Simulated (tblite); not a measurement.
# CH4CuO3S (charge +1): frequency calculation

The run: frequency calculation of CH4CuO3S, charge +1. Method and program: GFN2-xTB harmonic vibrations, gas phase (tblite 0.8.0).

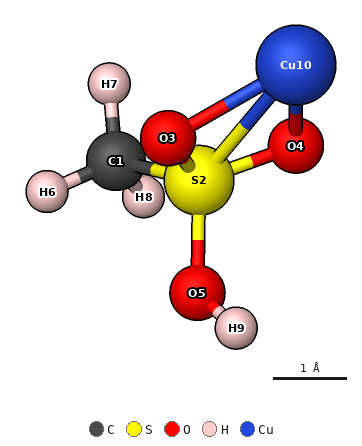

Figure 1. The input geometry (ball-and-stick view, seen at a tilt; atoms are numbered from 1 in the order of the input). Sticks mark near contacts. Bond lengths as drawn: Cu–O 2.04 Å, Cu–S 2.52 Å, C–H 1.08 Å, C–S 1.77 Å, H–O 0.96 Å and O–S 1.46 to 1.56 Å.

## Input file
```
{"job": {"kind": "ir", "xc": "GFN2-xTB", "basis": "xTB"}, "charge": 1, "multiplicity": 1}
C     -1.124449    -0.241186     0.025730
S      0.497576     0.382160     0.354914
O      0.762178     0.571668     1.774509
O      0.786301     1.626844    -0.343726
O      1.363436    -0.782950    -0.216353
H     -1.235719    -1.183832     0.549489
H     -1.851864     0.480116     0.379941
H     -1.218517    -0.384176    -1.044793
H      2.327005    -0.760606    -0.195743
Cu     1.292329     2.515475     1.426957
```

The first line tells a small driver script what to run in tblite; the rest is the geometry in Å.

Machine: 1 CPU thread, shared host.

Run as:
```bash
OMP_NUM_THREADS=1 python <driver script> task.json out
```

## What the program printed
```
mode    cm-1     km/mol
  1      55.7     30.99
  2      79.8      4.19
  3     117.9     65.46
  4     179.1     26.06
  5     194.2      9.95
  6     276.8     10.22
  7     288.4     11.35
  8     418.9     94.37
  9     425.3    181.41
 10     555.1    188.94
 11     709.3     12.60
 12     779.9    216.86
 13     850.2    201.40
 14     861.1      5.55
 15     882.8    171.69
 16    1083.7    547.49
 17    1119.8    563.94
 18    1283.2     93.60
 19    1378.7     27.26
 20    1379.7     33.41
 21    3053.2     17.50
 22    3064.6     16.73
 23    3064.9     10.96
 24    3497.7    120.28
ZPE 153.122  H(298)-E 177.653  G(298)-E 65.397 kJ/mol  S 376.51 J/(mol K)
```

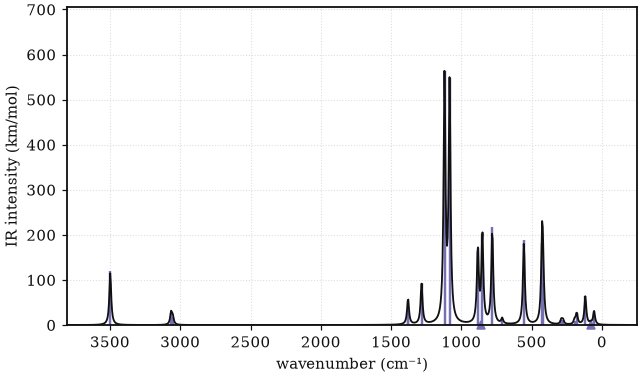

Figure 2. Harmonic infrared spectrum, unscaled: sticks (degenerate modes added up, dark ones marked on the axis) with a Lorentzian envelope of 16 cm⁻¹ full width, scaled to the tallest stick. 24 modes from 56 to 3498 cm⁻¹, none imaginary. The strongest line is at 1120 cm⁻¹ (564 km/mol).

## Results in brief

```csv
quantity,value
outcome,converged
total energy,−629.0108 eV
zero-point energy,36.5970 kcal/mol
peak memory,0.4 GiB
```

Run time: the GFN2-xTB harmonic vibrations run behind this (10 atoms in its input) took 0.16 s (wall time) on one thread of AMD EPYC 9R45. The machine was shared with other jobs, which can slow a run.
